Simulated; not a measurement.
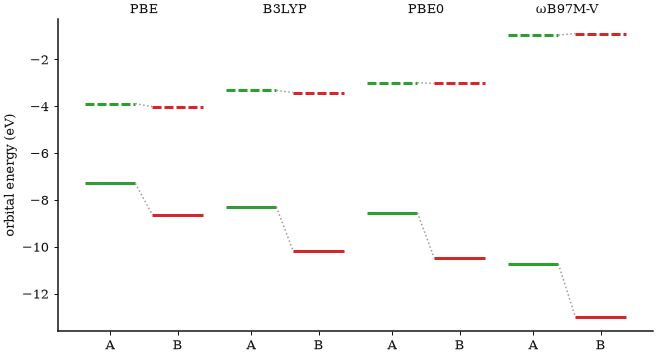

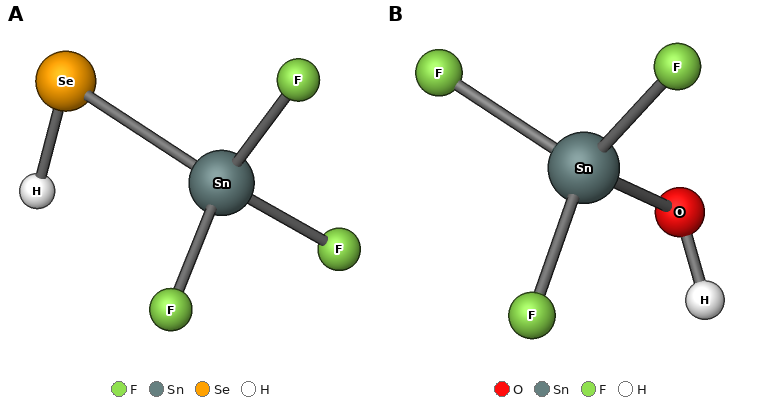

One change: A, SnHSeF₃ (SMILES [F][Sn]([F])([F])[SeH]), becomes B, SnHOF₃ (SMILES [OH][Sn]([F])([F])[F]). SeH on Sn is replaced by OH. HOMO (solid) and LUMO (dashed) computed in def2-TZVPP at PBE0-D4/def2-TZVP geometries, both minima by their frequencies, gas phase.

Question: What does the change do to HOMO and LUMO?

Answer: PBE: the HOMO falls by 1.33 eV, the LUMO falls by 0.13 eV, and the separation goes from 3.40 to 4.60 eV. B3LYP: the HOMO falls by 1.90 eV, the LUMO falls by 0.09 eV, and the separation goes from 4.97 to 6.78 eV. PBE0: the HOMO falls by 1.94 eV, the LUMO falls by 0.03 eV, and the separation goes from 5.55 to 7.46 eV. ωB97M-V: the HOMO falls by 2.25 eV, the LUMO rises by 0.07 eV, and the separation goes from 9.77 to 12.09 eV.

Question: Do the functionals agree on the effect?

Answer: Not on every direction; the HOMO shift lies between −2.25 and −1.33 eV and the LUMO shift between −0.13 and 0.07 eV, while the separations themselves differ by up to 7.5 eV between functionals.

Caveats: core potentials past krypton; spin-orbit coupling is left out, and with Sn it can shift these values.
